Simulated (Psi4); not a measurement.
# Run report: C4H6O2 (charge +1), single-point calculation (part 2 of 2)

C4H6O2, charge +1, multiplicity 2; MP3/6-31G*, UHF (Psi4 1.11). The geometry is that of the parent species in another charge or spin state. The geometry comes from this level: PBE0-D4/def2-TZVP.

Geometry of the input (Å):
```
C  -2.1884  1.1735  0.0332
C  -0.8980  1.0686  0.3174
C  -0.1323  -0.1265  -0.0959
O  -0.5731  -1.0716  -0.6964
O  1.1476  -0.0257  0.2907
C  1.9730  -1.1298  -0.0603
H  -2.6925  0.3794  -0.5066
H  -2.7656  2.0414  0.3277
H  -0.3561  1.8382  0.8546
H  1.9983  -1.2612  -1.1431
H  2.9649  -0.8933  0.3183
H  1.5991  -2.0484  0.3945
```

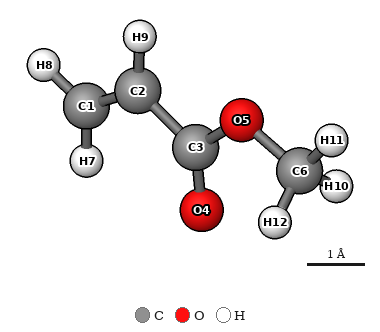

The structure as given in the input (ball-and-stick view, seen at an oblique angle; atoms are numbered from 1 in the order of the input).

## What the program printed, continued
```
Properties will be evaluated at   0.000000,   0.000000,   0.000000 [a0]

Properties computed using the SCF density matrix

 Multipole Moments:

 ------------------------------------------------------------------------------------
     Multipole            Electronic (a.u.)      Nuclear  (a.u.)        Total (a.u.)
 ------------------------------------------------------------------------------------

 L = 1.  Multiply by 2.5417464519 to convert [e a0] to [Debye]
 Dipole X            :         -2.9077841            1.0318758           -1.8759083
 Dipole Y            :          1.4638661            0.4183176            1.8821837
 Dipole Z            :         -0.0089292            0.4841016            0.4751724
 Magnitude           :                                                    2.6995252

 ------------------------------------------------------------------------------------

	total time  =          3 seconds =       0.05 minutes
 MINTS: Wrapper to libmints.

   Calculation information:
      Number of threads:                 1
      Number of atoms:                  12
      Number of AO shells:              48
      Number of SO shells:              48
      Number of primitives:            114
      Number of atomic orbitals:       102
      Number of basis functions:        96

      Number of irreps:                  1
      Integral cutoff                 1.00e-12
      Number of functions per irrep: [  96 ]

 OEINTS: Overlap, kinetic, potential, dipole, and quadrupole integrals
         stored in file 35.

      Computing two-electron integrals...done
      Computed 9725660 non-zero two-electron integrals.
        Stored in file 33.

  Module OCC Options:
  ----------------------------------------------------------------------------
  ACTIVE                        => (empty)
  BASIS_RELATIVISTIC            => (empty)
  BENCH                         => (empty)
  CACHELEVEL                    => (empty)
  CCL_ENERGY                    => (empty)
  CC_MAXITER                    => (empty)
  CC_TYPE                       => (empty)
  CEPA_OS_SCALE                 => (empty)
  CEPA_SOS_SCALE                => (empty)
  CEPA_SS_SCALE                 => (empty)
  CEPA_TYPE                     => (empty)
  CI_TYPE                       => (empty)
  CUBEPROP_BASIS_FUNCTIONS      => (empty)
  CUBEPROP_FILEPATH             => (empty)
  CUBEPROP_ISOCONTOUR_THRESHOLD => (empty)
  CUBEPROP_ORBITALS             => (empty)
  CUBEPROP_TASKS                => (empty)
  CUBIC_BASIS_TOLERANCE         => (empty)
  CUBIC_BLOCK_MAX_POINTS        => (empty)
  CUBIC_GRID_OVERAGE            => (empty)
  CUBIC_GRID_SPACING            => (empty)
  CUTOFF                        => (empty)
  DDX                           => (empty)
  DEBUG                         => (empty)
  DERTYPE                       => (empty)
  DF_BASIS_CC                   => (empty)
  DIE_IF_NOT_CONVERGED          => (empty)
  DIIS_MAX_VECS                 => (empty)
  DIIS_MIN_VECS                 => (empty)
  DKH_ORDER                     => (empty)
  DOCC                          => (empty)
  DO_DIIS                       => (empty)
  DO_LEVEL_SHIFT                => (empty)
  DO_SCS                        => (empty)
  DO_SOS                        => (empty)
  E3_SCALE                      => (empty)
  EA_POLES                      => (empty)
  EKT_EA                        => (empty)
  EKT_IP                        => (empty)
  EP_EA_POLES                   => (empty)
  EP_IP_POLES                   => (empty)
  EP_MAXITER                    => (empty)
  EXTERNAL_POTENTIAL_SYMMETRY   => (empty)
  E_CONVERGENCE                 => 1e-09           !
  FREEZE_CORE                   => (empty)
  FREEZE_CORE_POLICY            => (empty)
  FROZEN_DOCC                   => (empty)
  FROZEN_UOCC                   => (empty)
  INTEGRAL_PACKAGE              => (empty)
  IP_POLES                      => (empty)
  LEVEL_SHIFT                   => (empty)
  LITERAL_CFOUR                 => (empty)
  LS_THC_BASIS_TOLERANCE        => (empty)
  LS_THC_DF                     => (empty)
  LS_THC_PRUNING_SCHEME         => (empty)
  LS_THC_RADIAL_POINTS          => (empty)
  LS_THC_SPHERICAL_POINTS       => (empty)
  LS_THC_S_EPSILON              => (empty)
  LS_THC_WEIGHTS_TOLERANCE      => (empty)
  MAT_NUM_COLUMN_PRINT          => (empty)
  MAX_MOGRAD_CONVERGENCE        => (empty)
  MAX_RADIAL_MOMENT             => (empty)
  MBIS_D_CONVERGENCE            => (empty)
  MBIS_MAXITER                  => (empty)
  MBIS_PRUNING_SCHEME           => (empty)
  MBIS_RADIAL_POINTS            => (empty)
  MBIS_SPHERICAL_POINTS         => (empty)
  MOGRAD_DAMPING                => (empty)
  MOLDEN_WITH_VIRTUAL           => (empty)
  MO_MAXITER                    => (empty)
  MO_READ                       => (empty)
  MO_STEP_MAX                   => (empty)
  MO_WRITE                      => (empty)
  MP2_OS_SCALE                  => (empty)
  MP2_SOS_SCALE                 => (empty)
  MP2_SOS_SCALE2                => (empty)
  MP2_SS_SCALE                  => (empty)
  MP2_TYPE                      => (empty)
  MP_TYPE                       => CONV            !
  NAT_ORBS                      => (empty)
  NUM_FROZEN_DOCC               => 6               !
  NUM_FROZEN_UOCC               => (empty)
  NUM_GPUS                      => (empty)
  OCC_ORBS_PRINT                => (empty)
  OEPROP                        => (empty)
  OPT_METHOD                    => (empty)
  ORBITAL_OPTIMIZER_PACKAGE     => (empty)
  ORB_OPT                       => FALSE           !
  ORB_RESP_SOLVER               => (empty)
  ORTH_TYPE                     => (empty)
  OS_SCALE                      => (empty)
  PARENT_SYMMETRY               => (empty)
  PCG_BETA_TYPE                 => (empty)
  PCG_CONVERGENCE               => (empty)
  PCG_MAXITER                   => (empty)
  PCM                           => (empty)
  PE                            => (empty)
  PRINT                         => (empty)
  PRINT_NOONS                   => (empty)
  PROPERTIES                    => (empty)
  PROPERTIES_ORIGIN             => (empty)
  PUREAM                        => TRUE            !
  QC_MODULE                     => (empty)
  RAS1                          => (empty)
  RAS2                          => (empty)
  RAS3                          => (empty)
  RAS4                          => (empty)
  RELATIVISTIC                  => (empty)
  RELAXED                       => (empty)
  REMP_A                        => (empty)
  RESTRICTED_DOCC               => (empty)
  RESTRICTED_UOCC               => (empty)
  RMS_MOGRAD_CONVERGENCE        => (empty)
  R_CONVERGENCE                 => (empty)
  SCF_TYPE                      => PK              !
  SCREENING                     => (empty)
  SCS_TYPE                      => (empty)
  SOCC                          => (empty)
  SOS_TYPE                      => (empty)
  SPIN_SCALE_TYPE               => NONE            !
  SS_SCALE                      => (empty)
  SYMMETRIZE                    => (empty)
  TPDM_ABCD_TYPE                => (empty)
  WFN                           => (empty)
  WFN_TYPE                      => OMP3            !
  WRITER_FILE_LABEL             => (empty)
  ZORA_BASIS_TOLERANCE          => (empty)
  ZORA_NR_DEBUG                 => (empty)
  ZORA_PRUNING_SCHEME           => (empty)
  ZORA_RADIAL_POINTS            => (empty)
  ZORA_SPHERICAL_POINTS         => (empty)

 ==============================================================================
 ==============================================================================
 ==============================================================================

                             MP3

 ==============================================================================
 ==============================================================================
 ==============================================================================

	MO spaces per irreps...

	IRREP   FC   AOCC  BOCC  AVIR    BVIR  FV
	==========================================
	   A     6    17    16    73     74     0
	==========================================

	Computing MP2 energy using SCF MOs (Canonical MP2)...
	==============================================================================
	Nuclear Repulsion Energy (a.u.)    :   228.79079714446146
	SCF Energy (a.u.)                  :  -304.34020416911568
	REF Energy (a.u.)                  :  -304.34020416911568
	Alpha-Alpha Contribution (a.u.)    :    -0.10947640552523
	Alpha-Beta Contribution (a.u.)     :    -0.58553743566037
	Beta-Beta Contribution (a.u.)      :    -0.09663582645323
	Scaled_SS Correlation Energy (a.u.):    -0.06870407732615
	Scaled_OS Correlation Energy (a.u.):    -0.70264492279244
	SCS-MP2 Total Energy (a.u.)        :  -305.11155316923430
	SOS-MP2 Total Energy (a.u.)        :  -305.10140283547418
	SCSN-MP2 Total Energy (a.u.)       :  -304.70296169739777
	SCS-MP2-VDW Total Energy (a.u.)    :  -305.19274820275024
	SOS-PI-MP2 Total Energy (a.u.)     :  -305.15995657904017
	MP2 Correlation Energy (a.u.)      :    -0.79164966763883
	MP2 Total Energy (a.u.)            :  -305.13185383675449
	==============================================================================

	Computing MP3 energy using SCF MOs (Canonical MP3)...
	==============================================================================
	Nuclear Repulsion Energy (a.u.)    :   228.79079714446146
	SCF Energy (a.u.)                  :  -304.34020416911568
	REF Energy (a.u.)                  :  -304.34020416911568
	Alpha-Alpha Contribution (a.u.)    :    -0.10285931818644
	Alpha-Beta Contribution (a.u.)     :    -0.63267705230543
	Beta-Beta Contribution (a.u.)      :    -0.08937540912636
	MP2.5 Correlation Energy (a.u.)    :    -0.80828072362851
	MP2.5 Total Energy (a.u.)          :  -305.14848489274419
	SCS-MP3 Total Energy (a.u.)        :  -305.11986869722915
	3rd Order Energy (a.u.)            :    -0.03326211197941
	MP3 Correlation Energy (a.u.)      :    -0.82491177961824
	MP3 Total Energy (a.u.)            :  -305.16511594873390
	==============================================================================

	total time  =         10 seconds =       0.17 minutes

    Psi4 run time: 0:00:15.70
```

## File result.json
```
{
 "driver": "energy",
 "model": {
  "method": "mp3",
  "basis": "6-31G*"
 },
 "success": true,
 "return_result": -305.1651159487339,
 "properties": {
  "calcinfo_nbasis": 96,
  "calcinfo_nmo": 96,
  "calcinfo_nalpha": 23,
  "calcinfo_nbeta": 22,
  "calcinfo_natom": 12,
  "nuclear_repulsion_energy": 228.79079714446146,
  "return_energy": -305.1651159487339,
  "scf_one_electron_energy": -858.4224620104463,
  "scf_two_electron_energy": 325.29146069686925,
  "scf_dipole_moment": [-1.8759083094541582, 1.8821837403697985, 0.47517242748353755],
  "scf_total_energy": -304.3402041691157,
  "scf_iterations": 27,
  "mp2_same_spin_correlation_energy": -0.20611223197846257,
  "mp2_opposite_spin_correlation_energy": -0.5855374356603689,
  "mp2_singles_energy": 0.0,
  "mp2_doubles_energy": -0.7916496676388314,
  "mp2_correlation_energy": -0.7916496676388078,
  "mp2_total_energy": -305.1318538367545
 }
}
```

## Key numbers

```csv
quantity,value
outcome,converged
total energy,−305.165116 hartree
SCF energy,−304.340204 hartree
MP2 energy,−305.131854 hartree
correlation energy,−0.824912 hartree
basis functions,96
⟨S²⟩,0.884
wall time,17 s
peak memory,0.71 GiB
```

## Notes

Also noted for this run: spin contaminated. ⟨S²⟩ is 0.88 against 0.75 for a pure state: the solution is spin-contaminated.

Hardware: one thread of Intel Xeon 6975P-C (Granite Rapids). The host was shared with other jobs.
